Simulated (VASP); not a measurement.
**Geometry relaxation of Mn3B4 (part 1 of 9)**

System: Mn3B4 (P6/mmm, 7 atoms in the cell).
Method: Kohn-Sham DFT of a periodic cell, PBE, VASP PAW PBE potentials, recommended, spin-polarised (VASP 6.6.1).

The structure was built on a prototype by a generator; it need not be a known phase. The run did not end well.

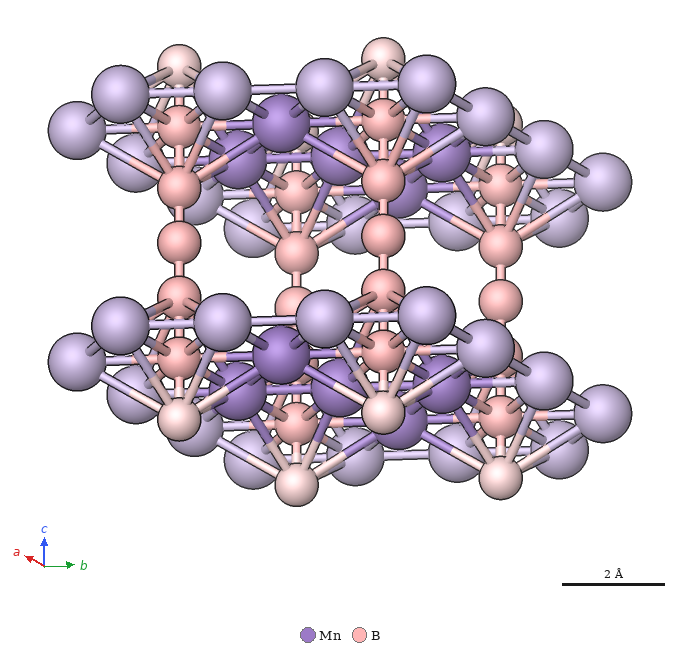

Fig. 1: The structure as given in the input (ball-and-stick view of the cell of the calculation, seen at an oblique angle; neighbours outside the cell are drawn fainter).

## INCAR
```
ALGO     = Fast           # electronic algorithm
EDIFF    = 1E-4           # SCF threshold, eV
EDIFFG   = -0.08          # ionic threshold
ENCUT    = 520            # plane-wave cutoff, eV
GGA      = PE             # functional
IBRION   = 2              # ionic algorithm
ISIF     = 3              # what is computed and relaxed
ISMEAR   = 0              # smearing method
ISPIN    = 2              # spin polarisation
KPAR     = 4            
LASPH    = T              # aspherical terms in the spheres
LCHARG   = F              # write CHGCAR
LMAXMIX  = 4              # l up to which the mixer works
LORBIT   = 11             # projections on sites
LREAL    = F              # projectors in reciprocal space
LWAVE    = F              # write WAVECAR
MAGMOM   = 4 4 4 0 0 0 0  # initial moments
NELM     = 60             # most SCF steps
NSW      = 24             # ionic steps
PREC     = Normal         # precision mode
SIGMA    = 0.15           # smearing width, eV
```

## KPOINTS
```
k-points
0
Gamma
  5 5 4
```

## POSCAR
```
Mn3B4
1.0
    4.0215991700      0.0000000000      0.0000000000
   -2.0107995900      3.4828070500      0.0000000000
    0.0000000000      0.0000000000      4.9356277200
Mn B
3 4
Direct
    0.5000000000      0.0000000000      0.0000000000
    0.0000000000      0.5000000000      0.0000000000
    0.5000000000      0.5000000000      0.0000000000
    0.0000000000      0.0000000000      0.0000000000
    0.0000000000      0.0000000000      0.2625324400
    0.0000000000      0.0000000000      0.7374675600
    0.0000000000      0.0000000000      0.5000000000
```

Run on 4 threads of Intel Xeon (Sapphire Rapids), 176 GiB of memory available, shared host.

Launched with:
```bash
cat potpaw_PBE.64/Mn_pv/POTCAR potpaw_PBE.64/B/POTCAR > POTCAR
mpirun -np 4 vasp_std > vasp.out
```

## OSZICAR
```
N       E                     dE             d eps       ncg     rms          rms(c)
DAV:   1     0.637815115328E+03    0.63782E+03   -0.29454E+04  2160   0.173E+03
DAV:   2     0.391879988359E+00   -0.63742E+03   -0.59781E+03  2172   0.503E+02
DAV:   3    -0.511797278736E+02   -0.51572E+02   -0.49645E+02  2448   0.155E+02
DAV:   4    -0.527292562123E+02   -0.15495E+01   -0.15362E+01  2400   0.253E+01
DAV:   5    -0.527552961256E+02   -0.26040E-01   -0.26025E-01  2428   0.355E+00    0.491E+01
RMM:   6    -0.469391571979E+02    0.58161E+01   -0.96584E+01  2211   0.627E+01    0.427E+01
RMM:   7    -0.346463534117E+02    0.12293E+02   -0.32305E+01  2181   0.401E+01    0.175E+01
RMM:   8    -0.332381316652E+02    0.14082E+01   -0.39985E+00  2186   0.938E+00    0.589E+00
RMM:   9    -0.332737415522E+02   -0.35610E-01   -0.75030E-01  2186   0.418E+00    0.316E+00
RMM:  10    -0.332699228110E+02    0.38187E-02   -0.14981E-01  2182   0.241E+00    0.191E+00
RMM:  11    -0.332868564037E+02   -0.16934E-01   -0.48852E-02  2163   0.122E+00    0.846E-01
RMM:  12    -0.332899683609E+02   -0.31120E-02   -0.98069E-03  2261   0.558E-01    0.512E-01
RMM:  13    -0.332926665832E+02   -0.26982E-02   -0.48621E-03  2177   0.389E-01    0.206E-01
RMM:  14    -0.332928992099E+02   -0.23263E-03   -0.13943E-03  1963   0.193E-01    0.984E-02
RMM:  15    -0.332929485706E+02   -0.49361E-04   -0.31306E-04  1579   0.999E-02
   1 F= -.33292949E+02 E0= -.33260747E+02  d E =-.332929E+02  mag=     1.1810
       N       E                     dE             d eps       ncg     rms          rms(c)
DAV:   1    -0.872060796834E+03   -0.83877E+03   -0.15689E+04  2708   0.131E+03    0.417E+02
RMM:   2    -0.777280817443E+02    0.79433E+03   -0.15602E+03  2799   0.249E+02    0.157E+02
RMM:   3    -0.323395524046E+02    0.45389E+02   -0.25019E+02  2500   0.107E+02    0.118E+02
RMM:   4     0.149660870893E+02    0.47306E+02   -0.11056E+02  2452   0.529E+01    0.784E+01
RMM:   5     0.270653760240E+02    0.12099E+02   -0.76281E+01  3135   0.571E+01    0.172E+01
RMM:   6     0.295860893223E+02    0.25207E+01   -0.55020E+01  2931   0.315E+01    0.226E+01
RMM:   7     0.280748891622E+02   -0.15112E+01   -0.18702E+01  2874   0.238E+01    0.198E+01
RMM:   8     0.288111024036E+02    0.73621E+00   -0.63773E+00  3121   0.176E+01    0.671E+00
RMM:   9     0.275207577466E+02   -0.12903E+01   -0.14498E+01  3170   0.142E+01    0.546E+00
RMM:  10     0.268651838676E+02   -0.65557E+00   -0.95444E+00  3155   0.107E+01    0.235E+00
RMM:  11     0.264304421112E+02   -0.43474E+00   -0.65486E+00  3112   0.835E+00    0.379E+00
RMM:  12     0.262232379039E+02   -0.20720E+00   -0.16538E+00  3186   0.663E+00    0.379E+00
RMM:  13     0.261575378444E+02   -0.65700E-01   -0.97377E-01  3140   0.660E+00    0.281E+00
RMM:  14     0.258153900065E+02   -0.34215E+00   -0.19642E+00  3128   0.731E+00    0.388E+00
RMM:  15     0.257447574650E+02   -0.70633E-01   -0.10370E+00  3172   0.554E+00    0.379E+00
RMM:  16     0.255765692026E+02   -0.16819E+00   -0.12666E+00  3191   0.514E+00    0.423E+00
RMM:  17     0.254049113168E+02   -0.17166E+00   -0.49505E-01  3150   0.516E+00    0.470E+00
RMM:  18     0.249025531447E+02   -0.50236E+00   -0.22612E+00  3143   0.538E+00    0.579E+00
RMM:  19     0.247436263129E+02   -0.15893E+00   -0.59471E-01  3184   0.514E+00    0.662E+00
RMM:  20     0.246936181284E+02   -0.50008E-01   -0.95598E-01  3175   0.473E+00    0.705E+00
RMM:  21     0.250338064840E+02    0.34019E+00   -0.18064E-01  3154   0.433E+00    0.653E+00
RMM:  22     0.251377724590E+02    0.10397E+00   -0.65297E-01  3186   0.401E+00    0.658E+00
RMM:  23     0.251184163269E+02   -0.19356E-01   -0.51182E-01  3161   0.373E+00    0.641E+00
RMM:  24     0.250647851339E+02   -0.53631E-01   -0.35137E-01  2994   0.351E+00    0.658E+00
RMM:  25     0.250889835177E+02    0.24198E-01   -0.58398E-01  3163   0.362E+00    0.677E+00
RMM:  26     0.252531569606E+02    0.16417E+00   -0.91930E-01  3186   0.345E+00    0.641E+00
RMM:  27     0.253341168519E+02    0.80960E-01   -0.99682E-01  3195   0.339E+00    0.600E+00
RMM:  28     0.253513733574E+02    0.17257E-01   -0.81125E-01  3128   0.319E+00    0.591E+00
RMM:  29     0.253011530175E+02   -0.50220E-01   -0.41515E-01  2928   0.302E+00    0.590E+00
RMM:  30     0.254670526937E+02    0.16590E+00   -0.28813E+00  3198   0.360E+00    0.491E+00
RMM:  31     0.254198257751E+02   -0.47227E-01   -0.38914E-01  3150   0.306E+00    0.488E+00
RMM:  32     0.253413151425E+02   -0.78511E-01   -0.65109E-01  2975   0.281E+00    0.480E+00
RMM:  33     0.253064967394E+02   -0.34818E-01   -0.68639E-01  3014   0.276E+00    0.476E+00
RMM:  34     0.252538352651E+02   -0.52661E-01   -0.33667E-01  2918   0.263E+00    0.470E+00
RMM:  35     0.252576824932E+02    0.38472E-02   -0.93778E-01  3185   0.266E+00    0.442E+00
RMM:  36     0.252289128313E+02   -0.28770E-01   -0.44983E-01  2987   0.253E+00    0.438E+00
RMM:  37     0.252159701497E+02   -0.12943E-01   -0.72797E-01  3000   0.248E+00    0.426E+00
RMM:  38     0.251792783901E+02   -0.36692E-01   -0.27072E-01  2943   0.240E+00    0.435E+00
RMM:  39     0.251523965992E+02   -0.26882E-01   -0.19050E-01  3161   0.239E+00    0.430E+00
RMM:  40     0.251548611204E+02    0.24645E-02   -0.52646E-01  3132   0.236E+00    0.413E+00
RMM:  41     0.251270959873E+02   -0.27765E-01   -0.66965E-04  2981   0.226E+00    0.430E+00
RMM:  42     0.251347542975E+02    0.76583E-02   -0.43516E-01  2923   0.219E+00    0.418E+00
RMM:  43     0.251168637079E+02   -0.17891E-01   -0.98774E-03  2879   0.211E+00    0.426E+00
RMM:  44     0.251061452746E+02   -0.10718E-01   -0.20560E-01  2875   0.206E+00    0.420E+00
RMM:  45     0.251083235118E+02    0.21782E-02   -0.20470E-01  2913   0.208E+00    0.423E+00
RMM:  46     0.250464431498E+02   -0.61880E-01    0.12696E-01  3050   0.211E+00    0.440E+00
RMM:  47     0.252225453667E+02    0.17610E+00   -0.10556E+00  3591   0.257E+00    0.377E+00
RMM:  48     0.252099029590E+02   -0.12642E-01   -0.50647E-02  3278   0.224E+00    0.357E+00
RMM:  49     0.252724795170E+02    0.62577E-01   -0.15015E+00  3395   0.262E+00    0.253E+00
RMM:  50     0.252695590700E+02   -0.29204E-02    0.17145E-01  3028   0.215E+00    0.255E+00
RMM:  51     0.252350948762E+02   -0.34464E-01   -0.42236E-01  3116   0.208E+00    0.235E+00
RMM:  52     0.252283516154E+02   -0.67433E-02    0.13916E-02  3187   0.201E+00    0.229E+00
RMM:  53     0.252333792872E+02    0.50277E-02   -0.13904E+00  3705   0.273E+00    0.142E+00
RMM:  54     0.252010897740E+02   -0.32290E-01    0.25948E-01  3085   0.208E+00    0.152E+00
RMM:  55     0.251732912619E+02   -0.27799E-01   -0.32010E-01  3208   0.196E+00    0.158E+00
RMM:  56     0.251476226169E+02   -0.25669E-01   -0.61459E-01  3206   0.211E+00    0.127E+00
RMM:  57     0.249642433774E+02   -0.18338E+00   -0.39360E+00  3717   0.373E+00    0.174E+00
RMM:  58     0.249312197991E+02   -0.33024E-01    0.24627E-03  3055   0.253E+00    0.171E+00
RMM:  59     0.249071780811E+02   -0.24042E-01    0.12223E+00  2977   0.268E+00    0.178E+00
RMM:  60     0.248647341191E+02   -0.42444E-01   -0.29316E-01  2922   0.207E+00
   2 F= 0.24864734E+02 E0= 0.24905111E+02  d E =0.581577E+02  mag=    -0.8355
       N       E                     dE             d eps       ncg     rms          rms(c)
DAV:   1    -0.933766315929E+02   -0.11828E+03   -0.11194E+03  3684   0.575E+00    0.472E+01
RMM:   2    -0.683351791659E+02    0.25041E+02   -0.39275E+02  2591   0.137E+02    0.578E+01
RMM:   3    -0.230772119174E+02    0.45258E+02   -0.10061E+02  2312   0.562E+01    0.239E+01
RMM:   4    -0.900569000567E+01    0.14072E+02   -0.54616E+01  2242   0.422E+01    0.813E+00
RMM:   5    -0.108675219751E+02   -0.18618E+01   -0.15928E+01  2508   0.133E+01    0.895E+00
RMM:   6    -0.108009522384E+02    0.66570E-01   -0.85551E+00  2541   0.692E+00    0.492E+00
RMM:   7    -0.111449862102E+02   -0.34403E+00   -0.51095E+00  2745   0.399E+00    0.235E+00
RMM:   8    -0.115079406455E+02   -0.36295E+00   -0.31271E+00  2711   0.319E+00    0.229E+00
RMM:   9    -0.117736113725E+02   -0.26567E+00   -0.23110E+00  2641   0.255E+00    0.131E+00
RMM:  10    -0.120042260216E+02   -0.23061E+00   -0.16469E+00  2792   0.174E+00    0.147E+00
RMM:  11    -0.121320778011E+02   -0.12785E+00   -0.12014E+00  2695   0.152E+00    0.724E-01
RMM:  12    -0.122743164225E+02   -0.14224E+00   -0.11867E+00  2687   0.136E+00    0.662E-01
RMM:  13    -0.123757452595E+02   -0.10143E+00   -0.80335E-01  2575   0.109E+00    0.445E-01
RMM:  14    -0.124538163956E+02   -0.78071E-01   -0.67764E-01  2595   0.883E-01    0.556E-01
RMM:  15    -0.125235646334E+02   -0.69748E-01   -0.63649E-01  2360   0.767E-01    0.585E-01
RMM:  16    -0.125935213301E+02   -0.69957E-01   -0.63085E-01  2357   0.676E-01    0.745E-01
RMM:  17    -0.126507393249E+02   -0.57218E-01   -0.56532E-01  2289   0.720E-01    0.887E-01
RMM:  18    -0.127097923315E+02   -0.59053E-01   -0.53654E-01  2195   0.597E-01    0.105E+00
RMM:  19    -0.127551648419E+02   -0.45373E-01   -0.44216E-01  2145   0.566E-01    0.109E+00
RMM:  20    -0.127969232822E+02   -0.41758E-01   -0.37616E-01  2066   0.507E-01    0.111E+00
RMM:  21    -0.128306267629E+02   -0.33703E-01   -0.33885E-01  2394   0.545E-01    0.117E+00
RMM:  22    -0.128583493415E+02   -0.27723E-01   -0.33540E-01  2755   0.657E-01    0.129E+00
RMM:  23    -0.129061056190E+02   -0.47756E-01   -0.34703E-01  2267   0.498E-01    0.154E+00
RMM:  24    -0.129545133368E+02   -0.48408E-01   -0.45114E-01  2037   0.473E-01    0.159E+00
RMM:  25    -0.129994750728E+02   -0.44962E-01   -0.42276E-01  2451   0.540E-01    0.165E+00
RMM:  26    -0.130361280896E+02   -0.36653E-01   -0.28902E-01  2129   0.473E-01    0.168E+00
RMM:  27    -0.130598547077E+02   -0.23727E-01   -0.19828E-01  1918   0.386E-01    0.179E+00
RMM:  28    -0.130879795289E+02   -0.28125E-01   -0.20689E-01  2104   0.422E-01    0.189E+00
RMM:  29    -0.131074262904E+02   -0.19447E-01   -0.18406E-01  2245   0.406E-01    0.192E+00
RMM:  30    -0.131305748272E+02   -0.23149E-01   -0.19070E-01  2257   0.402E-01    0.194E+00
RMM:  31    -0.131501773006E+02   -0.19602E-01   -0.18830E-01  2196   0.382E-01    0.194E+00
RMM:  32    -0.131649450760E+02   -0.14768E-01   -0.16072E-01  2133   0.361E-01    0.193E+00
RMM:  33    -0.131786758587E+02   -0.13731E-01   -0.13370E-01  1881   0.314E-01    0.192E+00
RMM:  34    -0.131894820386E+02   -0.10806E-01   -0.13249E-01  2188   0.377E-01    0.187E+00
RMM:  35    -0.132019973428E+02   -0.12515E-01   -0.13561E-01  2347   0.374E-01    0.186E+00
RMM:  36    -0.132174715951E+02   -0.15474E-01   -0.16326E-01  2102   0.345E-01    0.186E+00
RMM:  37    -0.132411955890E+02   -0.23724E-01   -0.23164E-01  1928   0.319E-01    0.186E+00
RMM:  38    -0.132660214247E+02   -0.24826E-01   -0.24756E-01  1851   0.310E-01    0.183E+00
RMM:  39    -0.132904167140E+02   -0.24395E-01   -0.24030E-01  1827   0.311E-01    0.181E+00
RMM:  40    -0.133175552200E+02   -0.27139E-01   -0.25251E-01  1843   0.296E-01    0.181E+00
RMM:  41    -0.133425964395E+02   -0.25041E-01   -0.23193E-01  1853   0.291E-01    0.178E+00
RMM:  42    -0.133577859111E+02   -0.15189E-01   -0.16672E-01  1946   0.316E-01    0.170E+00
RMM:  43    -0.133728444096E+02   -0.15058E-01   -0.12673E-01  1806   0.263E-01    0.168E+00
RMM:  44    -0.133853493648E+02   -0.12505E-01   -0.12033E-01  1752   0.246E-01    0.172E+00
RMM:  45    -0.134020794350E+02   -0.16730E-01   -0.11879E-01  1789   0.260E-01    0.183E+00
RMM:  46    -0.134112019946E+02   -0.91226E-02   -0.12553E-01  1879   0.294E-01    0.185E+00
RMM:  47    -0.134190724610E+02   -0.78705E-02   -0.88535E-02  2259   0.358E-01    0.186E+00
RMM:  48    -0.134287505142E+02   -0.96781E-02   -0.65362E-02  1791   0.248E-01    0.185E+00
RMM:  49    -0.134366804398E+02   -0.79299E-02   -0.54661E-02  1747   0.243E-01    0.185E+00
RMM:  50    -0.134417026850E+02   -0.50222E-02   -0.47453E-02  2375   0.373E-01    0.180E+00
RMM:  51    -0.134505741630E+02   -0.88715E-02   -0.54668E-02  2790   0.478E-01    0.179E+00
RMM:  52    -0.134559061612E+02   -0.53320E-02   -0.56615E-02  2218   0.400E-01    0.188E+00
RMM:  53    -0.134675823593E+02   -0.11676E-01   -0.86831E-02  1769   0.248E-01    0.194E+00
RMM:  54    -0.134807232436E+02   -0.13141E-01   -0.10183E-01  2188   0.323E-01    0.195E+00
RMM:  55    -0.134916735295E+02   -0.10950E-01   -0.10473E-01  1802   0.245E-01    0.195E+00
RMM:  56    -0.135034089629E+02   -0.11735E-01   -0.11291E-01  1675   0.220E-01    0.196E+00
RMM:  57    -0.135111148232E+02   -0.77059E-02   -0.10744E-01  2039   0.288E-01    0.196E+00
RMM:  58    -0.135179717433E+02   -0.68569E-02   -0.75646E-02  1767   0.230E-01    0.196E+00
RMM:  59    -0.135227059180E+02   -0.47342E-02   -0.42790E-02  1697   0.212E-01    0.198E+00
RMM:  60    -0.135305143727E+02   -0.78085E-02   -0.47147E-02  1857   0.275E-01
   3 F= -.13530514E+02 E0= -.13475617E+02  d E =0.197624E+02  mag=    -0.2982
       N       E                     dE             d eps       ncg     rms          rms(c)
DAV:   1    -0.136947747255E+03   -0.12343E+03   -0.14057E+03  3340   0.280E+02    0.108E+02
RMM:   2    -0.146555273950E+03   -0.96075E+01   -0.55293E+02  2642   0.151E+02    0.577E+01
RMM:   3    -0.314259396464E+02    0.11513E+03   -0.12427E+02  2390   0.648E+01    0.369E+01
RMM:   4    -0.165710385082E+02    0.14855E+02   -0.40089E+01  2249   0.276E+01    0.206E+01
RMM:   5    -0.261832869646E+02   -0.96122E+01   -0.24856E+01  2406   0.219E+01    0.318E+01
RMM:   6    -0.151083075420E+02    0.11075E+02   -0.24267E+01  2226   0.296E+01    0.138E+01
RMM:   7    -0.141014634147E+02    0.10068E+01   -0.28145E+00  2393   0.631E+00    0.972E+00
RMM:   8    -0.143372398373E+02   -0.23578E+00   -0.13867E+00  2660   0.306E+00    0.955E+00
RMM:   9    -0.143582322038E+02   -0.20992E-01   -0.45430E-01  2907   0.134E+00    0.929E+00
RMM:  10    -0.147321159489E+02   -0.37388E+00   -0.16300E+00  2818   0.475E+00    0.108E+01
RMM:  11    -0.158092408802E+02   -0.10771E+01   -0.11346E+00  2636   0.316E+00    0.141E+01
RMM:  12    -0.146780348118E+02    0.11312E+01   -0.12039E+00  2792   0.453E+00    0.416E+00
RMM:  13    -0.149719133684E+02   -0.29388E+00   -0.86831E-01  2746   0.343E+00    0.755E+00
RMM:  14    -0.149313429818E+02    0.40570E-01   -0.76336E-02  2579   0.104E+00    0.669E+00
RMM:  15    -0.149781461204E+02   -0.46803E-01   -0.74831E-02  2816   0.579E-01    0.710E+00
RMM:  16    -0.148297878728E+02    0.14836E+00   -0.51277E-02  2528   0.108E+00    0.666E+00
RMM:  17    -0.149305200859E+02   -0.10073E+00   -0.37019E-02  2514   0.593E-01    0.711E+00
RMM:  18    -0.148272812547E+02    0.10324E+00   -0.21061E-01  2610   0.380E-01    0.659E+00
RMM:  19    -0.149581837654E+02   -0.13090E+00   -0.77031E-02  2550   0.451E-01    0.703E+00
RMM:  20    -0.149651878774E+02   -0.70041E-02   -0.63840E-03  2460   0.175E-01    0.711E+00
RMM:  21    -0.151795830688E+02   -0.21440E+00   -0.58230E-02  3155   0.707E-01    0.760E+00
RMM:  22    -0.151211328404E+02    0.58450E-01   -0.48789E-02  3261   0.646E-01    0.627E+00
RMM:  23    -0.151680284253E+02   -0.46896E-01   -0.15024E-02  2622   0.345E-01    0.630E+00
RMM:  24    -0.151416330130E+02    0.26395E-01   -0.20951E-03  2565   0.292E-01    0.659E+00
RMM:  25    -0.151446622661E+02   -0.30293E-02   -0.30357E-03  2249   0.188E-01    0.658E+00
RMM:  26    -0.151621052669E+02   -0.17443E-01    0.97389E-04  2543   0.220E-01    0.697E+00
RMM:  27    -0.151246989185E+02    0.37406E-01   -0.11192E-03  2359   0.227E-01    0.693E+00
RMM:  28    -0.149267652157E+02    0.19793E+00   -0.17003E-02  3318   0.625E-01    0.634E+00
RMM:  29    -0.149355958546E+02   -0.88306E-02   -0.13003E-02  2961   0.576E-01    0.603E+00
RMM:  30    -0.149740332358E+02   -0.38437E-01   -0.78040E-03  2954   0.400E-01    0.600E+00
RMM:  31    -0.148903551835E+02    0.83678E-01   -0.85733E-03  2525   0.350E-01    0.610E+00
RMM:  32    -0.145098709974E+02    0.38048E+00   -0.10478E-01  3557   0.952E-01    0.547E+00
RMM:  33    -0.142861147366E+02    0.22376E+00   -0.21924E-01  3586   0.886E-01    0.362E+00
RMM:  34    -0.144110849514E+02   -0.12497E+00   -0.95597E-02  3815   0.167E+00    0.383E+00
RMM:  35    -0.145265612961E+02   -0.11548E+00   -0.15972E-02  3252   0.724E-01    0.441E+00
RMM:  36    -0.143855611433E+02    0.14100E+00   -0.10059E-01  3526   0.868E-01    0.211E+00
RMM:  37    -0.143985910353E+02   -0.13030E-01   -0.36761E-01  3797   0.142E+00    0.356E+00
RMM:  38    -0.144731077985E+02   -0.74517E-01   -0.14926E-01  3201   0.776E-01    0.308E+00
RMM:  39    -0.144844325825E+02   -0.11325E-01   -0.10306E-01  2679   0.433E-01    0.273E+00
RMM:  40    -0.145247928373E+02   -0.40360E-01   -0.89981E-02  2910   0.421E-01    0.327E+00
RMM:  41    -0.145106754615E+02    0.14117E-01   -0.82355E-02  2958   0.379E-01    0.307E+00
RMM:  42    -0.146580234491E+02   -0.14735E+00   -0.13480E-01  2774   0.390E-01    0.519E+00
RMM:  43    -0.146575458828E+02    0.47757E-03   -0.11254E-01  2385   0.340E-01    0.530E+00
RMM:  44    -0.145733986630E+02    0.84147E-01   -0.62811E-02  2636   0.293E-01    0.433E+00
RMM:  45    -0.147946457799E+02   -0.22125E+00   -0.95943E-02  2884   0.388E-01    0.657E+00
RMM:  46    -0.147454124487E+02    0.49233E-01   -0.45191E-02  2434   0.283E-01    0.623E+00
RMM:  47    -0.148878214686E+02   -0.14241E+00   -0.72982E-02  3042   0.502E-01    0.776E+00
RMM:  48    -0.148894357284E+02   -0.16143E-02   -0.40555E-02  2320   0.244E-01    0.776E+00
```

Cost: the PBE cell relaxation behind this (7 atoms in its input) lasted 5.8 min of wall time on 4 MPI ranks of Intel Xeon Platinum 8488C (Sapphire Rapids). The machine was shared with other jobs, which can slow a run.
